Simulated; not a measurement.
**Single-point calculation of Rh**

The run: single-point calculation of Rh (1 atom in the cell). Method and program: DFT, PBE, plane waves, PAW.

The structure was made by a generator, so it may or may not be a known phase. The run did not end well. Figures and captions count atoms from 1; the log counts them from 0 in places.

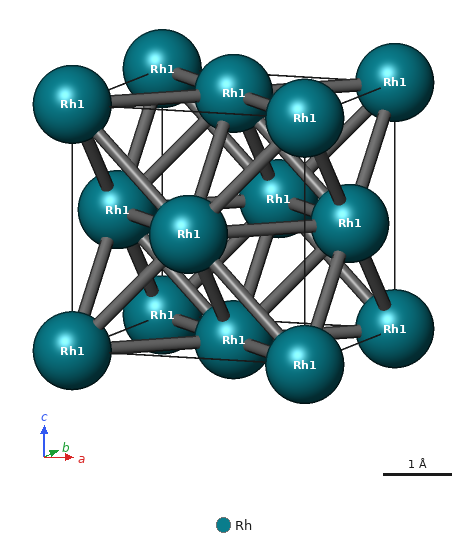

Figure 1. The input geometry (ball-and-stick view of the cell 4 times as large as that of the calculation, set on its symmetry axes, seen slightly off an axis; atoms are numbered from 1 in the order of the input). Near neighbours in the crystal (not all of them lie inside the picture): Rh has 12 Rh at 2.62 Å.

**The input**
```yaml
crystal:
  lattice:
    - [0.0, 1.8555078617, 1.8555078617]
    - [1.8555078617, 0.0, 1.8555078617]
    - [1.8555078617, 1.8555078617, 0.0]
  atoms:
    - { symbol: Rh, position: [0.0, 0.0, 0.0] }
basis:
  ecutwfc: 420
kpoints:
  mp_grid: { grid: [24, 24, 24] }
hamiltonian:
  xc: pbe
scf:
  occupations: { method: gaussian, width: 0.1 }
  mixing: { algorithm: anderson, beta: 1.0, ndim: 1, preconditioner: none }
  max_iter: 100
output:
  forces: true
  eigenvalues: true
  stress: true
```

Machine: 1 thread of Arm Neoverse V2, 24 GiB of memory available, shared host.

Launched with:
```bash
dft run input.yaml --threads 1 --pin off --max-ram 2560MiB --backend cpu --events-out ev --progress --plain --runs-dir out
```

**Output**
```
Engine: dft, aarch64-unknown-linux-gnu
Pseudopotentials: kind: paw
Pseudopotential: Rh, paw, valence charge 17, recommended cutoff 420 eV (normal), Rh.paw
Functional definition: PBE
  parameter kappa = 0.804
  parameter beta = 0.06672455060314922
  exchange = pbe_x(kappa = kappa, mu = beta*pi^2/3)
  correlation = pbe_c(beta = beta)
Crystal: 1 atoms, lattice volume = 12.777 Å³
Basis set: ecut = 420 eV, 259 PW (Γ), exchange–correlation on 36×36×36 points (8 copies of the dense FFT grid, shifted against one another)
Bands: 13, of which v1, the nominal top of the filled ones, is band 9 counted from 1 (8 counted from 0)
Symmetry: 48 space group operations
Space group: Fm-3m (ITA 225), of the structure as read, at distance tolerance 2.3e-5 Å
k-points: 413 of 13824
Non-local potential: Rh, projectors of the file, l = 0: 3, l = 1: 2, l = 2: 2, l = 3: 1
PAW form: soft (Blöchl's): semilocal exchange-correlation on the pseudo side does not see the compensation charge
PAW one-centre angular grid: Rh, 590 points (default); XC on 64 Gauss nodes
Initial density: superposition of atomic densities (neutral atoms: chi_scale 0, normalization atom), corrected by the library's trained network
Initial wavefunctions: pseudopotential atomic-orbital guess
Functional: x = pbe(κ = 0.804, μ = 0.2195149727645171), c = pbe(β = 0.06672455060314922)
SCF iter   1: F=—  HF=-6402.780930 eV  |F-HF|=—  |Δ(HF+E_count)|=         —  Δρ=3.14e-3  dr2=3.72e-4  ethr=1.77e-3  ⟨swp⟩=5.0  Hψ=29842  notcnv=0
SCF iter   2: F=—  HF=-6402.781386 eV  |F-HF|=—  |Δ(HF+E_count)|=   4.56e-4  Δρ=1.77e-3  dr2=3.50e-4  ethr=2.19e-6  ⟨swp⟩=2.3  Hψ=11749  notcnv=0
SCF iter   3: F=—  HF=-6402.781540 eV  |F-HF|=—  |Δ(HF+E_count)|=   1.54e-4  Δρ=2.76e-3  dr2=8.18e-4  ethr=2.06e-6  ⟨swp⟩=2.0  Hψ=8793  notcnv=0
SCF iter   4: F=—  HF=-6402.781899 eV  |F-HF|=—  |Δ(HF+E_count)|=   3.59e-4  Δρ=4.25e-3  dr2=1.93e-3  ethr=2.06e-6  ⟨swp⟩=2.0  Hψ=8826  notcnv=0
SCF iter   5: F=—  HF=-6402.782754 eV  |F-HF|=—  |Δ(HF+E_count)|=   8.55e-4  Δρ=6.54e-3  dr2=4.57e-3  ethr=2.06e-6  ⟨swp⟩=2.1  Hψ=9298  notcnv=0
SCF iter   6: F=—  HF=-6402.784769 eV  |F-HF|=—  |Δ(HF+E_count)|=   2.01e-3  Δρ=1.01e-2  dr2=1.08e-2  ethr=2.06e-6  ⟨swp⟩=3.0  Hψ=13231  notcnv=0
SCF iter   7: F=—  HF=-6402.789555 eV  |F-HF|=—  |Δ(HF+E_count)|=   4.79e-3  Δρ=1.55e-2  dr2=2.56e-2  ethr=2.06e-6  ⟨swp⟩=3.4  Hψ=13915  notcnv=0
SCF iter   8: F=—  HF=-6402.800847 eV  |F-HF|=—  |Δ(HF+E_count)|=   1.13e-2  Δρ=2.38e-2  dr2=6.06e-2  ethr=2.06e-6  ⟨swp⟩=3.1  Hψ=15716  notcnv=0  defer=50
SCF iter   9: F=—  HF=-6402.827725 eV  |F-HF|=—  |Δ(HF+E_count)|=   2.69e-2  Δρ=3.68e-2  dr2=1.45e-1  ethr=2.06e-6  ⟨swp⟩=3.5  Hψ=16380  notcnv=0  defer=130
SCF iter  10: F=—  HF=-6402.892056 eV  |F-HF|=—  |Δ(HF+E_count)|=   6.43e-2  Δρ=5.66e-2  dr2=3.42e-1  ethr=2.06e-6  ⟨swp⟩=4.0  Hψ=17439  notcnv=0  defer=129
SCF iter  11: F=—  HF=-6403.044672 eV  |F-HF|=—  |Δ(HF+E_count)|=   1.53e-1  Δρ=8.81e-2  dr2=8.29e-1  ethr=2.06e-6  ⟨swp⟩=4.0  Hψ=19272  notcnv=0  defer=150
SCF iter  12: F=—  HF=-6403.418792 eV  |F-HF|=—  |Δ(HF+E_count)|=   3.74e-1  Δρ=1.35e-1  dr2=1.95e0  ethr=2.06e-6  ⟨swp⟩=4.1  Hψ=20133  notcnv=0  defer=148
SCF iter  13: F=—  HF=-6404.275373 eV  |F-HF|=—  |Δ(HF+E_count)|=   8.57e-1  Δρ=2.10e-1  dr2=4.70e0  ethr=2.06e-6  ⟨swp⟩=4.0  Hψ=21522  notcnv=0  defer=165
SCF iter  14: F=—  HF=-6406.351110 eV  |F-HF|=—  |Δ(HF+E_count)|=    2.08e0  Δρ=3.16e-1  dr2=1.07e1  ethr=2.06e-6  ⟨swp⟩=5.6  Hψ=25538  notcnv=0  defer=88
SCF iter  15: F=—  HF=-6410.807105 eV  |F-HF|=—  |Δ(HF+E_count)|=    4.46e0  Δρ=4.89e-1  dr2=2.53e1  ethr=2.06e-6  ⟨swp⟩=5.0  Hψ=26072  notcnv=0  defer=183
SCF iter  16: F=—  HF=-6421.298283 eV  |F-HF|=—  |Δ(HF+E_count)|=    1.05e1  Δρ=7.04e-1  dr2=5.26e1  ethr=2.06e-6  ⟨swp⟩=6.1  Hψ=28809  notcnv=0  defer=31
SCF iter  17: F=—  HF=-6439.777699 eV  |F-HF|=—  |Δ(HF+E_count)|=    1.85e1  Δρ=1.01e0  dr2=1.06e2  ethr=2.06e-6  ⟨swp⟩=6.9  Hψ=31553  notcnv=1  defer=207
SCF iter  18: F=—  HF=-6471.483824 eV  |F-HF|=—  |Δ(HF+E_count)|=    3.17e1  Δρ=1.32e0  dr2=1.81e2  ethr=2.06e-6  ⟨swp⟩=7.1  Hψ=34582  notcnv=0  defer=11
SCF iter  19: F=—  HF=-6510.316506 eV  |F-HF|=—  |Δ(HF+E_count)|=    3.88e1  Δρ=1.61e0  dr2=2.58e2  ethr=2.06e-6  ⟨swp⟩=7.1  Hψ=35208  notcnv=0  defer=213
SCF iter  20: F=—  HF=-6541.619112 eV  |F-HF|=—  |Δ(HF+E_count)|=    3.13e1  Δρ=1.84e0  dr2=3.40e2  ethr=2.06e-6  ⟨swp⟩=8.8  Hψ=46117  notcnv=1  defer=16
SCF iter  21: F=—  HF=-6582.373415 eV  |F-HF|=—  |Δ(HF+E_count)|=    4.08e1  Δρ=2.01e0  dr2=3.94e2  ethr=2.06e-6  ⟨swp⟩=8.5  Hψ=42890  notcnv=0  defer=209
SCF iter  22: F=—  HF=-6591.203634 eV  |F-HF|=—  |Δ(HF+E_count)|=    8.83e0  Δρ=2.13e0  dr2=4.46e2  ethr=2.06e-6  ⟨swp⟩=9.1  Hψ=51173  notcnv=2  defer=11
SCF iter  23: F=—  HF=-6626.591550 eV  |F-HF|=—  |Δ(HF+E_count)|=    3.54e1  Δρ=2.21e0  dr2=4.72e2  ethr=2.06e-6  ⟨swp⟩=9.2  Hψ=45161  notcnv=0  defer=201
SCF iter  24: F=—  HF=-6615.948387 eV  |F-HF|=—  |Δ(HF+E_count)|=    1.06e1  Δρ=2.26e0  dr2=4.97e2  ethr=2.06e-6  ⟨swp⟩=9.1  Hψ=51240  notcnv=1  defer=7
SCF iter  25: F=—  HF=-6647.109654 eV  |F-HF|=—  |Δ(HF+E_count)|=    3.12e1  Δρ=2.29e0  dr2=5.08e2  ethr=2.06e-6  ⟨swp⟩=9.5  Hψ=43924  notcnv=0  defer=216
SCF iter  26: F=—  HF=-6626.070527 eV  |F-HF|=—  |Δ(HF+E_count)|=    2.10e1  Δρ=2.31e0  dr2=5.18e2  ethr=2.06e-6  ⟨swp⟩=9.2  Hψ=49528  notcnv=1  defer=5
SCF iter  27: F=—  HF=-6655.374623 eV  |F-HF|=—  |Δ(HF+E_count)|=    2.93e1  Δρ=2.32e0  dr2=5.22e2  ethr=2.06e-6  ⟨swp⟩=9.7  Hψ=43719  notcnv=0  defer=208
SCF iter  28: F=—  HF=-6629.980000 eV  |F-HF|=—  |Δ(HF+E_count)|=    2.54e1  Δρ=2.33e0  dr2=5.26e2  ethr=2.06e-6  ⟨swp⟩=9.2  Hψ=48676  notcnv=1  defer=4
SCF iter  29: F=—  HF=-6658.507757 eV  |F-HF|=—  |Δ(HF+E_count)|=    2.85e1  Δρ=2.34e0  dr2=5.27e2  ethr=2.06e-6  ⟨swp⟩=9.6  Hψ=43518  notcnv=0  defer=218
SCF iter  30: F=—  HF=-6631.446085 eV  |F-HF|=—  |Δ(HF+E_count)|=    2.71e1  Δρ=2.34e0  dr2=5.29e2  ethr=2.06e-6  ⟨swp⟩=9.2  Hψ=47664  notcnv=0  defer=4
SCF iter  31: F=—  HF=-6659.672801 eV  |F-HF|=—  |Δ(HF+E_count)|=    2.82e1  Δρ=2.34e0  dr2=5.29e2  ethr=2.06e-6  ⟨swp⟩=9.4  Hψ=43334  notcnv=1  defer=221
SCF iter  32: F=—  HF=-6631.989000 eV  |F-HF|=—  |Δ(HF+E_count)|=    2.77e1  Δρ=2.34e0  dr2=5.30e2  ethr=2.06e-6  ⟨swp⟩=9.2  Hψ=46646  notcnv=0  defer=1
SCF iter  33: F=—  HF=-6660.102723 eV  |F-HF|=—  |Δ(HF+E_count)|=    2.81e1  Δρ=2.34e0  dr2=5.30e2  ethr=2.06e-6  ⟨swp⟩=9.4  Hψ=43076  notcnv=0  defer=218
SCF iter  34: F=—  HF=-6632.188984 eV  |F-HF|=—  |Δ(HF+E_count)|=    2.79e1  Δρ=2.34e0  dr2=5.30e2  ethr=2.06e-6  ⟨swp⟩=9.2  Hψ=46245  notcnv=1  defer=1
SCF iter  35: F=—  HF=-6660.260069 eV  |F-HF|=—  |Δ(HF+E_count)|=    2.81e1  Δρ=2.34e0  dr2=5.30e2  ethr=2.06e-6  ⟨swp⟩=9.3  Hψ=43074  notcnv=0  defer=221
SCF iter  36: F=—  HF=-6632.262196 eV  |F-HF|=—  |Δ(HF+E_count)|=    2.80e1  Δρ=2.34e0  dr2=5.30e2  ethr=2.06e-6  ⟨swp⟩=9.0  Hψ=45798  notcnv=2  defer=1
SCF iter  37: F=—  HF=-6660.317719 eV  |F-HF|=—  |Δ(HF+E_count)|=    2.81e1  Δρ=2.34e0  dr2=5.30e2  ethr=2.06e-6  ⟨swp⟩=9.3  Hψ=42945  notcnv=0  defer=214
SCF iter  38: F=—  HF=-6632.289054 eV  |F-HF|=—  |Δ(HF+E_count)|=    2.80e1  Δρ=2.34e0  dr2=5.30e2  ethr=2.06e-6  ⟨swp⟩=9.1  Hψ=45681  notcnv=0  defer=1
SCF iter  39: F=—  HF=-6660.338464 eV  |F-HF|=—  |Δ(HF+E_count)|=    2.80e1  Δρ=2.34e0  dr2=5.30e2  ethr=2.06e-6  ⟨swp⟩=9.3  Hψ=43044  notcnv=0  defer=227
SCF iter  40: F=—  HF=-6632.265722 eV  |F-HF|=—  |Δ(HF+E_count)|=    2.81e1  Δρ=2.34e0  dr2=5.30e2  ethr=2.06e-6  ⟨swp⟩=7.3  Hψ=91665  notcnv=0
Mixer restart at iter 40: flushing history
iteration 40: the SCF's residuals had fallen too slowly under its mixing. It goes on by minimising its free energy, and can end on another state than longer mixing would; under `scf.algorithm: density_mixing` no SCF does so, but by `scf.convergence.dm_fallback`
SCF iter  41: F=—  HF=-6578.172036 eV  |F-HF|=—  |Δ(HF+E_count)|=    5.41e1  Δρ=2.05e0  dr2=3.93e2  ethr=2.06e-6  ⟨swp⟩=5.3  Hψ=83724  notcnv=0
SCF iter  42: F=—  HF=-6403.119625 eV  |F-HF|=—  |Δ(HF+E_count)|=    1.75e2  Δρ=1.48e-1  dr2=8.42e-1  ethr=2.06e-6  ⟨swp⟩=9.4  Hψ=82215  notcnv=0
SCF iter  43: F=—  HF=-6402.781349 eV  |F-HF|=—  |Δ(HF+E_count)|=   3.38e-1  Δρ=2.02e-3  dr2=2.61e-4  ethr=2.06e-6  ⟨swp⟩=6.0  Hψ=44995  notcnv=0
SCF iter  44: F=—  HF=-6402.781275 eV  |F-HF|=—  |Δ(HF+E_count)|=   7.31e-5  Δρ=1.70e-4  dr2=2.84e-6  ethr=1.53e-6  ⟨swp⟩=3.5  Hψ=30490  notcnv=0
SCF iter  45: F=—  HF=-6402.781275 eV  |F-HF|=—  |Δ(HF+E_count)|=   8.36e-7  Δρ=4.02e-5  dr2=1.13e-7  ethr=1.67e-8  ⟨swp⟩=2.0  Hψ=20515  notcnv=0
```

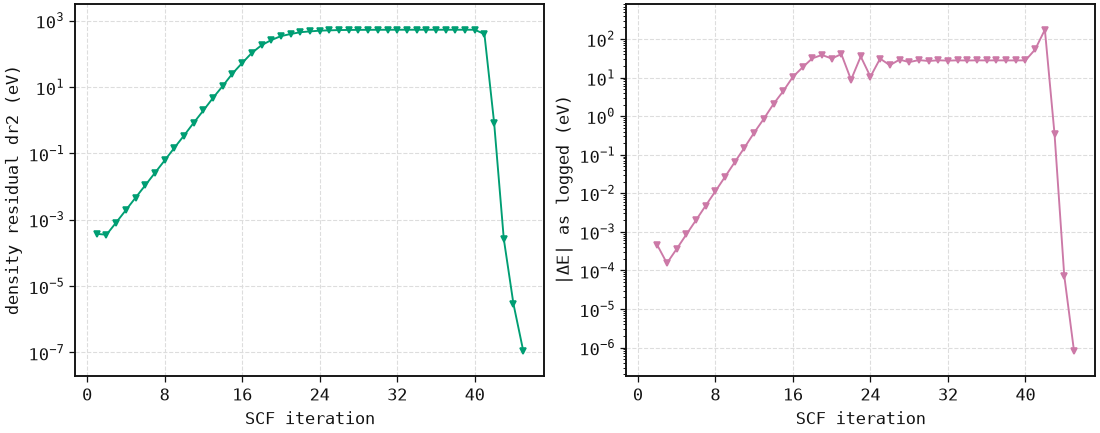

Figure 2. Convergence of the self-consistent field: density residual dr2 and size of the energy change against the SCF iteration. The run ended after 45 iterations.

**What the run reported**

| quantity | value |
| --- | --- |
| outcome | stopped at the time limit |
| space group (tolerance 0.01 Å) | Fm-3m (225) |
| wall time | 45 s |
| peak memory | 0.42 GiB |

**What went wrong**

The input was spoiled on purpose: mixing far too strong (`scf.mixing`). Undamped mixing lets the charge slosh. The run was cut off by its time limit, so the output is incomplete.
